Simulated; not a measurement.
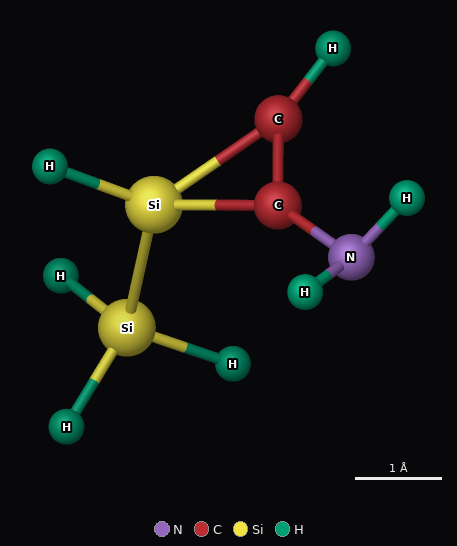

The structure as given in the input (ball-and-stick view, seen at a tilt). Bond lengths as drawn: C–C 1.31 Å, C–H 1.08 Å, C–N 1.42 Å, C–Si 1.78 Å, H–N 1.03 Å, H–Si 1.42 to 1.43 Å and Si–Si 2.25 Å.

# Molecular dynamics of C2H7NSi2 (part 1 of 3)

The run: molecular dynamics of C2H7NSi2. Method and program: RHF/STO-3G.

It belongs to a series of runs on one base structure; here: dynamics from the start.

Input file
```yaml
crystal:
  periodic: [false, false, false]
  atoms:
    - { symbol: "N", position_ang: [-1.752648, 1.338735, 1.079777] }
    - { symbol: C, position_ang: [-0.926274, 0.216158, 0.784186] }
    - { symbol: C, position_ang: [-1.05081, -1.056582, 0.506184] }
    - { symbol: Si, position_ang: [0.634867, -0.524662, 0.343947] }
    - { symbol: Si, position_ang: [1.668177, -0.17357, -1.618487] }
    - { symbol: H, position_ang: [-2.635744, 1.04198, 1.520029] }
    - { symbol: H, position_ang: [-1.284061, 1.984737, 1.72999] }
    - { symbol: H, position_ang: [-1.832544, -1.792772, 0.447938] }
    - { symbol: H, position_ang: [1.532817, -0.800917, 1.418294] }
    - { symbol: H, position_ang: [2.567846, 0.925796, -1.525433] }
    - { symbol: H, position_ang: [2.423505, -1.318749, -1.999337] }
    - { symbol: H, position_ang: [0.731969, 0.104546, -2.653088] }
basis:
  gaussian: { orbitals: STO-3G }
hamiltonian:
  xc: hf
md:
  timestep: 0.25
  n_steps: 223
  ensemble: nvt_langevin
  temperature: 300.0
  initial_velocities: maxwell_boltzmann
  seed: 334552
  friction: 0.01
scf:
  lower_state_search: "off"
```

Launch command:
```bash
dft run input.yaml --threads 1 --pin off --max-ram 2048MiB --backend cpu --events-out ev --progress --plain --runs-dir out
```

Log
```
Engine: dft, x86_64-unknown-linux-gnu
Functional definition: HF
  exchange = exact_x
  correlation = 0
these checks for a lower state are left out or cut short: stability, starts, cluster_reference, orbital_swaps, neighbouring_geometries, increment
551 factors; integrals over basis functions are off by at most 1.2e-5 eV
mean field evaluation 1: about -19148.4329 eV, gradient 1.7e1 eV
mean field evaluation 2: about -19148.5311 eV, gradient 1.7e1 eV
mean field evaluation 4: about -19149.6804 eV, gradient 2.0e0 eV
mean field evaluation 8: about -19149.6961 eV, gradient 1.4e-2 eV
mean field -19149.69614927 eV, -703.7383533556 hartree, gradient 9.2e-7 eV, S^2 0.000000; 0 other end points of the search recorded, 0 dependent functions left out
the calculation of the forces begins
reference -19149.69614927 eV, -703.7383533556 hartree; 27, 27 occupied and 13, 13 virtual orbitals, 551 factors
md step     0: t =     0.00 fs  T =   275.0 K  F+E_penalty+E_count = -19149.69614927 eV  E_kin = 0.426558 eV  (26 SCF iters)
these checks for a lower state are left out or cut short: stability, starts, cluster_reference, orbital_swaps, neighbouring_geometries, increment
551 factors; integrals over basis functions are off by at most 1.2e-5 eV
mean field evaluation 16: about -19149.6918 eV, gradient 9.5e-5 eV
mean field -19149.69178017 eV, -703.7381927939 hartree, gradient 2.3e-6 eV, S^2 0.000000; 0 other end points of the search recorded, 0 dependent functions left out
the calculation of the forces begins
reference -19149.69178017 eV, -703.7381927939 hartree; 27, 27 occupied and 13, 13 virtual orbitals, 551 factors
md step     1: t =     0.25 fs  T =   279.7 K  F+E_penalty+E_count = -19149.69178017 eV  E_kin = 0.433923 eV  (22 SCF iters)
[... from here on the SCF iterations and repeated set-up lines of each step are left out, up to the last step ...]
md step     2: t =     0.50 fs  T =   269.4 K  F+E_penalty+E_count = -19149.67922182 eV  E_kin = 0.417913 eV  (22 SCF iters)
md step     3: t =     0.75 fs  T =   258.6 K  F+E_penalty+E_count = -19149.65986342 eV  E_kin = 0.401186 eV  (22 SCF iters)
md step     4: t =     1.00 fs  T =   239.8 K  F+E_penalty+E_count = -19149.63550296 eV  E_kin = 0.372034 eV  (21 SCF iters)
md step     5: t =     1.25 fs  T =   217.6 K  F+E_penalty+E_count = -19149.60870037 eV  E_kin = 0.337524 eV  (22 SCF iters)
md step     6: t =     1.50 fs  T =   201.8 K  F+E_penalty+E_count = -19149.58233620 eV  E_kin = 0.313038 eV  (22 SCF iters)
md step     7: t =     1.75 fs  T =   183.4 K  F+E_penalty+E_count = -19149.55857309 eV  E_kin = 0.284459 eV  (22 SCF iters)
md step     8: t =     2.00 fs  T =   175.9 K  F+E_penalty+E_count = -19149.53909189 eV  E_kin = 0.272797 eV  (22 SCF iters)
md step     9: t =     2.25 fs  T =   164.7 K  F+E_penalty+E_count = -19149.52422684 eV  E_kin = 0.255472 eV  (22 SCF iters)
md step    10: t =     2.50 fs  T =   153.6 K  F+E_penalty+E_count = -19149.51411792 eV  E_kin = 0.238208 eV  (22 SCF iters)
md step    11: t =     2.75 fs  T =   140.0 K  F+E_penalty+E_count = -19149.50875803 eV  E_kin = 0.217147 eV  (22 SCF iters)
md step    12: t =     3.00 fs  T =   142.1 K  F+E_penalty+E_count = -19149.50798402 eV  E_kin = 0.220372 eV  (22 SCF iters)
md step    13: t =     3.25 fs  T =   141.5 K  F+E_penalty+E_count = -19149.51261900 eV  E_kin = 0.219415 eV  (22 SCF iters)
md step    14: t =     3.50 fs  T =   148.8 K  F+E_penalty+E_count = -19149.52157672 eV  E_kin = 0.230810 eV  (22 SCF iters)
md step    15: t =     3.75 fs  T =   150.4 K  F+E_penalty+E_count = -19149.53267590 eV  E_kin = 0.233219 eV  (22 SCF iters)
md step    16: t =     4.00 fs  T =   156.0 K  F+E_penalty+E_count = -19149.54456064 eV  E_kin = 0.241943 eV  (22 SCF iters)
md step    17: t =     4.25 fs  T =   163.4 K  F+E_penalty+E_count = -19149.55608649 eV  E_kin = 0.253404 eV  (22 SCF iters)
md step    18: t =     4.50 fs  T =   175.2 K  F+E_penalty+E_count = -19149.56535183 eV  E_kin = 0.271753 eV  (22 SCF iters)
md step    19: t =     4.75 fs  T =   180.5 K  F+E_penalty+E_count = -19149.57026201 eV  E_kin = 0.279972 eV  (22 SCF iters)
md step    20: t =     5.00 fs  T =   178.9 K  F+E_penalty+E_count = -19149.57034808 eV  E_kin = 0.277437 eV  (22 SCF iters)
md step    21: t =     5.25 fs  T =   174.7 K  F+E_penalty+E_count = -19149.56571276 eV  E_kin = 0.271046 eV  (22 SCF iters)
md step    22: t =     5.50 fs  T =   173.6 K  F+E_penalty+E_count = -19149.55657125 eV  E_kin = 0.269204 eV  (22 SCF iters)
md step    23: t =     5.75 fs  T =   155.9 K  F+E_penalty+E_count = -19149.54362896 eV  E_kin = 0.241890 eV  (22 SCF iters)
md step    24: t =     6.00 fs  T =   149.4 K  F+E_penalty+E_count = -19149.52770758 eV  E_kin = 0.231791 eV  (22 SCF iters)
md step    25: t =     6.25 fs  T =   128.4 K  F+E_penalty+E_count = -19149.51110847 eV  E_kin = 0.199110 eV  (22 SCF iters)
md step    26: t =     6.50 fs  T =   124.8 K  F+E_penalty+E_count = -19149.49608916 eV  E_kin = 0.193640 eV  (22 SCF iters)
md step    27: t =     6.75 fs  T =   113.7 K  F+E_penalty+E_count = -19149.48426134 eV  E_kin = 0.176421 eV  (22 SCF iters)
md step    28: t =     7.00 fs  T =   108.5 K  F+E_penalty+E_count = -19149.47768889 eV  E_kin = 0.168245 eV  (22 SCF iters)
md step    29: t =     7.25 fs  T =   105.5 K  F+E_penalty+E_count = -19149.47695063 eV  E_kin = 0.163685 eV  (22 SCF iters)
md step    30: t =     7.50 fs  T =   106.0 K  F+E_penalty+E_count = -19149.48127662 eV  E_kin = 0.164478 eV  (22 SCF iters)
md step    31: t =     7.75 fs  T =   105.3 K  F+E_penalty+E_count = -19149.48874414 eV  E_kin = 0.163345 eV  (22 SCF iters)
md step    32: t =     8.00 fs  T =   111.1 K  F+E_penalty+E_count = -19149.49775583 eV  E_kin = 0.172368 eV  (22 SCF iters)
md step    33: t =     8.25 fs  T =   125.8 K  F+E_penalty+E_count = -19149.50711962 eV  E_kin = 0.195056 eV  (22 SCF iters)
md step    34: t =     8.50 fs  T =   130.8 K  F+E_penalty+E_count = -19149.51608181 eV  E_kin = 0.202851 eV  (22 SCF iters)
md step    35: t =     8.75 fs  T =   144.8 K  F+E_penalty+E_count = -19149.52350145 eV  E_kin = 0.224532 eV  (22 SCF iters)
md step    36: t =     9.00 fs  T =   147.6 K  F+E_penalty+E_count = -19149.52860338 eV  E_kin = 0.228948 eV  (22 SCF iters)
md step    37: t =     9.25 fs  T =   149.5 K  F+E_penalty+E_count = -19149.53073059 eV  E_kin = 0.231851 eV  (22 SCF iters)
md step    38: t =     9.50 fs  T =   153.8 K  F+E_penalty+E_count = -19149.52950804 eV  E_kin = 0.238608 eV  (22 SCF iters)
md step    39: t =     9.75 fs  T =   151.7 K  F+E_penalty+E_count = -19149.52522308 eV  E_kin = 0.235305 eV  (22 SCF iters)
md step    40: t =    10.00 fs  T =   152.7 K  F+E_penalty+E_count = -19149.51862494 eV  E_kin = 0.236797 eV  (22 SCF iters)
md step    41: t =    10.25 fs  T =   148.2 K  F+E_penalty+E_count = -19149.51053440 eV  E_kin = 0.229883 eV  (22 SCF iters)
md step    42: t =    10.50 fs  T =   135.3 K  F+E_penalty+E_count = -19149.50204502 eV  E_kin = 0.209888 eV  (22 SCF iters)
md step    43: t =    10.75 fs  T =   139.8 K  F+E_penalty+E_count = -19149.49420916 eV  E_kin = 0.216856 eV  (22 SCF iters)
md step    44: t =    11.00 fs  T =   140.6 K  F+E_penalty+E_count = -19149.48808964 eV  E_kin = 0.218068 eV  (22 SCF iters)
md step    45: t =    11.25 fs  T =   142.9 K  F+E_penalty+E_count = -19149.48435124 eV  E_kin = 0.221684 eV  (22 SCF iters)
md step    46: t =    11.50 fs  T =   147.2 K  F+E_penalty+E_count = -19149.48263778 eV  E_kin = 0.228399 eV  (22 SCF iters)
md step    47: t =    11.75 fs  T =   144.7 K  F+E_penalty+E_count = -19149.48271809 eV  E_kin = 0.224448 eV  (22 SCF iters)
md step    48: t =    12.00 fs  T =   145.6 K  F+E_penalty+E_count = -19149.48383381 eV  E_kin = 0.225813 eV  (22 SCF iters)
md step    49: t =    12.25 fs  T =   149.6 K  F+E_penalty+E_count = -19149.48663909 eV  E_kin = 0.232088 eV  (22 SCF iters)
md step    50: t =    12.50 fs  T =   155.0 K  F+E_penalty+E_count = -19149.49141516 eV  E_kin = 0.240401 eV  (22 SCF iters)
md step    51: t =    12.75 fs  T =   166.7 K  F+E_penalty+E_count = -19149.49742807 eV  E_kin = 0.258579 eV  (22 SCF iters)
md step    52: t =    13.00 fs  T =   177.8 K  F+E_penalty+E_count = -19149.50350240 eV  E_kin = 0.275777 eV  (22 SCF iters)
md step    53: t =    13.25 fs  T =   184.6 K  F+E_penalty+E_count = -19149.50859800 eV  E_kin = 0.286288 eV  (21 SCF iters)
md step    54: t =    13.50 fs  T =   180.7 K  F+E_penalty+E_count = -19149.51226530 eV  E_kin = 0.280283 eV  (21 SCF iters)
md step    55: t =    13.75 fs  T =   179.3 K  F+E_penalty+E_count = -19149.51504904 eV  E_kin = 0.278088 eV  (22 SCF iters)
md step    56: t =    14.00 fs  T =   178.6 K  F+E_penalty+E_count = -19149.51646442 eV  E_kin = 0.277069 eV  (22 SCF iters)
md step    57: t =    14.25 fs  T =   170.8 K  F+E_penalty+E_count = -19149.51598130 eV  E_kin = 0.264972 eV  (22 SCF iters)
md step    58: t =    14.50 fs  T =   168.8 K  F+E_penalty+E_count = -19149.51458465 eV  E_kin = 0.261883 eV  (22 SCF iters)
md step    59: t =    14.75 fs  T =   167.8 K  F+E_penalty+E_count = -19149.51324414 eV  E_kin = 0.260219 eV  (22 SCF iters)
md step    60: t =    15.00 fs  T =   174.3 K  F+E_penalty+E_count = -19149.51310608 eV  E_kin = 0.270395 eV  (22 SCF iters)
md step    61: t =    15.25 fs  T =   165.7 K  F+E_penalty+E_count = -19149.51444058 eV  E_kin = 0.256997 eV  (22 SCF iters)
md step    62: t =    15.50 fs  T =   165.5 K  F+E_penalty+E_count = -19149.51759669 eV  E_kin = 0.256686 eV  (22 SCF iters)
md step    63: t =    15.75 fs  T =   173.8 K  F+E_penalty+E_count = -19149.52329674 eV  E_kin = 0.269655 eV  (22 SCF iters)
md step    64: t =    16.00 fs  T =   188.7 K  F+E_penalty+E_count = -19149.53160871 eV  E_kin = 0.292722 eV  (22 SCF iters)
md step    65: t =    16.25 fs  T =   193.2 K  F+E_penalty+E_count = -19149.54120034 eV  E_kin = 0.299723 eV  (22 SCF iters)
md step    66: t =    16.50 fs  T =   206.0 K  F+E_penalty+E_count = -19149.55122352 eV  E_kin = 0.319550 eV  (22 SCF iters)
md step    67: t =    16.75 fs  T =   211.9 K  F+E_penalty+E_count = -19149.56034596 eV  E_kin = 0.328681 eV  (22 SCF iters)
md step    68: t =    17.00 fs  T =   215.5 K  F+E_penalty+E_count = -19149.56670085 eV  E_kin = 0.334325 eV  (22 SCF iters)
md step    69: t =    17.25 fs  T =   213.4 K  F+E_penalty+E_count = -19149.56847348 eV  E_kin = 0.330936 eV  (22 SCF iters)
md step    70: t =    17.50 fs  T =   210.5 K  F+E_penalty+E_count = -19149.56503635 eV  E_kin = 0.326527 eV  (22 SCF iters)
md step    71: t =    17.75 fs  T =   204.8 K  F+E_penalty+E_count = -19149.55673161 eV  E_kin = 0.317733 eV  (22 SCF iters)
md step    72: t =    18.00 fs  T =   201.3 K  F+E_penalty+E_count = -19149.54372105 eV  E_kin = 0.312304 eV  (22 SCF iters)
md step    73: t =    18.25 fs  T =   184.9 K  F+E_penalty+E_count = -19149.52647450 eV  E_kin = 0.286879 eV  (22 SCF iters)
md step    74: t =    18.50 fs  T =   167.6 K  F+E_penalty+E_count = -19149.50713855 eV  E_kin = 0.259916 eV  (22 SCF iters)
md step    75: t =    18.75 fs  T =   169.8 K  F+E_penalty+E_count = -19149.48733522 eV  E_kin = 0.263390 eV  (22 SCF iters)
md step    76: t =    19.00 fs  T =   161.1 K  F+E_penalty+E_count = -19149.46797793 eV  E_kin = 0.249841 eV  (22 SCF iters)
md step    77: t =    19.25 fs  T =   151.8 K  F+E_penalty+E_count = -19149.45035114 eV  E_kin = 0.235476 eV  (22 SCF iters)
md step    78: t =    19.50 fs  T =   141.6 K  F+E_penalty+E_count = -19149.43581590 eV  E_kin = 0.219578 eV  (22 SCF iters)
md step    79: t =    19.75 fs  T =   130.3 K  F+E_penalty+E_count = -19149.42584813 eV  E_kin = 0.202112 eV  (22 SCF iters)
md step    80: t =    20.00 fs  T =   130.1 K  F+E_penalty+E_count = -19149.42056237 eV  E_kin = 0.201868 eV  (22 SCF iters)
md step    81: t =    20.25 fs  T =   129.1 K  F+E_penalty+E_count = -19149.42030040 eV  E_kin = 0.200263 eV  (22 SCF iters)
md step    82: t =    20.50 fs  T =   133.7 K  F+E_penalty+E_count = -19149.42480805 eV  E_kin = 0.207349 eV  (22 SCF iters)
md step    83: t =    20.75 fs  T =   143.9 K  F+E_penalty+E_count = -19149.43337758 eV  E_kin = 0.223151 eV  (22 SCF iters)
md step    84: t =    21.00 fs  T =   156.2 K  F+E_penalty+E_count = -19149.44573736 eV  E_kin = 0.242329 eV  (22 SCF iters)
md step    85: t =    21.25 fs  T =   168.9 K  F+E_penalty+E_count = -19149.46081516 eV  E_kin = 0.262015 eV  (22 SCF iters)
md step    86: t =    21.50 fs  T =   185.0 K  F+E_penalty+E_count = -19149.47643637 eV  E_kin = 0.286985 eV  (22 SCF iters)
md step    87: t =    21.75 fs  T =   192.8 K  F+E_penalty+E_count = -19149.49088543 eV  E_kin = 0.298979 eV  (22 SCF iters)
md step    88: t =    22.00 fs  T =   207.7 K  F+E_penalty+E_count = -19149.50362821 eV  E_kin = 0.322148 eV  (22 SCF iters)
md step    89: t =    22.25 fs  T =   208.1 K  F+E_penalty+E_count = -19149.51377329 eV  E_kin = 0.322839 eV  (22 SCF iters)
md step    90: t =    22.50 fs  T =   206.3 K  F+E_penalty+E_count = -19149.52079072 eV  E_kin = 0.320014 eV  (22 SCF iters)
md step    91: t =    22.75 fs  T =   216.4 K  F+E_penalty+E_count = -19149.52463588 eV  E_kin = 0.335639 eV  (22 SCF iters)
md step    92: t =    23.00 fs  T =   213.3 K  F+E_penalty+E_count = -19149.52565172 eV  E_kin = 0.330853 eV  (22 SCF iters)
md step    93: t =    23.25 fs  T =   213.6 K  F+E_penalty+E_count = -19149.52437573 eV  E_kin = 0.331249 eV  (22 SCF iters)
md step    94: t =    23.50 fs  T =   214.1 K  F+E_penalty+E_count = -19149.52122061 eV  E_kin = 0.332109 eV  (22 SCF iters)
md step    95: t =    23.75 fs  T =   214.2 K  F+E_penalty+E_count = -19149.51717568 eV  E_kin = 0.332239 eV  (22 SCF iters)
md step    96: t =    24.00 fs  T =   200.5 K  F+E_penalty+E_count = -19149.51314873 eV  E_kin = 0.311037 eV  (22 SCF iters)
md step    97: t =    24.25 fs  T =   190.8 K  F+E_penalty+E_count = -19149.51073042 eV  E_kin = 0.296002 eV  (22 SCF iters)
md step    98: t =    24.50 fs  T =   197.1 K  F+E_penalty+E_count = -19149.51083430 eV  E_kin = 0.305665 eV  (21 SCF iters)
md step    99: t =    24.75 fs  T =   200.6 K  F+E_penalty+E_count = -19149.51276128 eV  E_kin = 0.311226 eV  (21 SCF iters)
md step   100: t =    25.00 fs  T =   215.9 K  F+E_penalty+E_count = -19149.51591870 eV  E_kin = 0.334945 eV  (21 SCF iters)
md step   101: t =    25.25 fs  T =   214.1 K  F+E_penalty+E_count = -19149.51972916 eV  E_kin = 0.332086 eV  (21 SCF iters)
md step   102: t =    25.50 fs  T =   209.6 K  F+E_penalty+E_count = -19149.52429301 eV  E_kin = 0.325154 eV  (21 SCF iters)
md step   103: t =    25.75 fs  T =   208.2 K  F+E_penalty+E_count = -19149.52892314 eV  E_kin = 0.322897 eV  (22 SCF iters)
md step   104: t =    26.00 fs  T =   203.8 K  F+E_penalty+E_count = -19149.53228951 eV  E_kin = 0.316146 eV  (22 SCF iters)
md step   105: t =    26.25 fs  T =   204.7 K  F+E_penalty+E_count = -19149.53424607 eV  E_kin = 0.317453 eV  (22 SCF iters)
md step   106: t =    26.50 fs  T =   204.4 K  F+E_penalty+E_count = -19149.53448007 eV  E_kin = 0.317043 eV  (22 SCF iters)
md step   107: t =    26.75 fs  T =   192.7 K  F+E_penalty+E_count = -19149.53337168 eV  E_kin = 0.298976 eV  (22 SCF iters)
md step   108: t =    27.00 fs  T =   179.0 K  F+E_penalty+E_count = -19149.53149461 eV  E_kin = 0.277628 eV  (22 SCF iters)
md step   109: t =    27.25 fs  T =   177.5 K  F+E_penalty+E_count = -19149.52906688 eV  E_kin = 0.275336 eV  (22 SCF iters)
md step   110: t =    27.50 fs  T =   168.7 K  F+E_penalty+E_count = -19149.52638293 eV  E_kin = 0.261735 eV  (21 SCF iters)
md step   111: t =    27.75 fs  T =   153.0 K  F+E_penalty+E_count = -19149.52342982 eV  E_kin = 0.237255 eV  (22 SCF iters)
md step   112: t =    28.00 fs  T =   154.7 K  F+E_penalty+E_count = -19149.52094621 eV  E_kin = 0.239915 eV  (22 SCF iters)
md step   113: t =    28.25 fs  T =   164.5 K  F+E_penalty+E_count = -19149.51877987 eV  E_kin = 0.255085 eV  (22 SCF iters)
md step   114: t =    28.50 fs  T =   167.2 K  F+E_penalty+E_count = -19149.51681112 eV  E_kin = 0.259405 eV  (22 SCF iters)
md step   115: t =    28.75 fs  T =   170.5 K  F+E_penalty+E_count = -19149.51535925 eV  E_kin = 0.264430 eV  (22 SCF iters)
md step   116: t =    29.00 fs  T =   164.7 K  F+E_penalty+E_count = -19149.51494190 eV  E_kin = 0.255494 eV  (22 SCF iters)
md step   117: t =    29.25 fs  T =   161.0 K  F+E_penalty+E_count = -19149.51533134 eV  E_kin = 0.249796 eV  (22 SCF iters)
md step   118: t =    29.50 fs  T =   172.0 K  F+E_penalty+E_count = -19149.51574878 eV  E_kin = 0.266749 eV  (22 SCF iters)
md step   119: t =    29.75 fs  T =   177.6 K  F+E_penalty+E_count = -19149.51617034 eV  E_kin = 0.275403 eV  (22 SCF iters)
md step   120: t =    30.00 fs  T =   183.3 K  F+E_penalty+E_count = -19149.51644490 eV  E_kin = 0.284317 eV  (22 SCF iters)
md step   121: t =    30.25 fs  T =   178.1 K  F+E_penalty+E_count = -19149.51599556 eV  E_kin = 0.276222 eV  (22 SCF iters)
md step   122: t =    30.50 fs  T =   177.7 K  F+E_penalty+E_count = -19149.51468668 eV  E_kin = 0.275609 eV  (22 SCF iters)
md step   123: t =    30.75 fs  T =   182.7 K  F+E_penalty+E_count = -19149.51259559 eV  E_kin = 0.283452 eV  (22 SCF iters)
```

Run time: the run behind this (12 atoms in its input) took 9.4 min of wall time on one thread of Intel Xeon at 2.5 GHz (Skylake/Cascade Lake), with a peak memory of 0.097 GiB. The host was shared with other jobs. The program was a development build.
